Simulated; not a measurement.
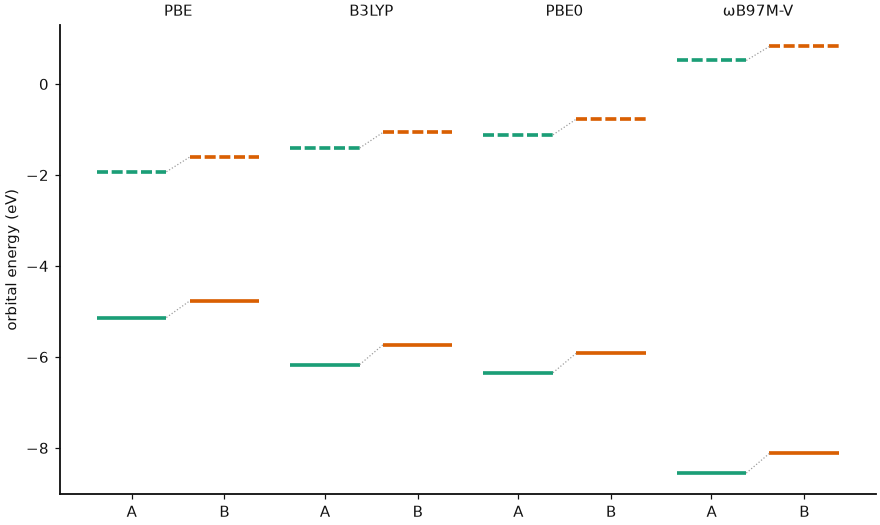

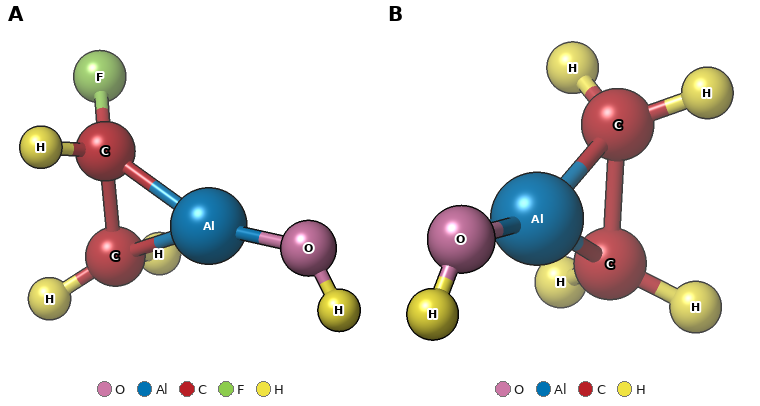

One change: A, C₂H₄AlFO (SMILES [OH][Al]1[CH2][C@@H]1F), becomes B, C₂H₅AlO (SMILES [OH][Al]1[CH2][CH2]1). F on C is replaced by H. HOMO (solid) and LUMO (dashed) computed in def2-TZVPP at PBE0-D4/def2-TZVP geometries, both minima by their frequencies, gas phase. Empty levels above zero depend strongly on the basis.

**What does the change do to HOMO and LUMO?**

PBE: the HOMO rises by 0.36 eV, the LUMO rises by 0.32 eV, and the separation goes from 3.20 to 3.16 eV. B3LYP: the HOMO rises by 0.43 eV, the LUMO rises by 0.34 eV, and the separation goes from 4.76 to 4.67 eV. PBE0: the HOMO rises by 0.43 eV, the LUMO rises by 0.34 eV, and the separation goes from 5.23 to 5.15 eV. ωB97M-V: the HOMO rises by 0.44 eV, the LUMO rises by 0.31 eV, and the separation goes from 9.07 to 8.95 eV.

**Do the functionals agree on the effect?**

They agree on the direction for both levels; the HOMO shift lies between 0.36 and 0.44 eV and the LUMO shift between 0.31 and 0.34 eV, while the separations themselves differ by up to 5.9 eV between functionals.
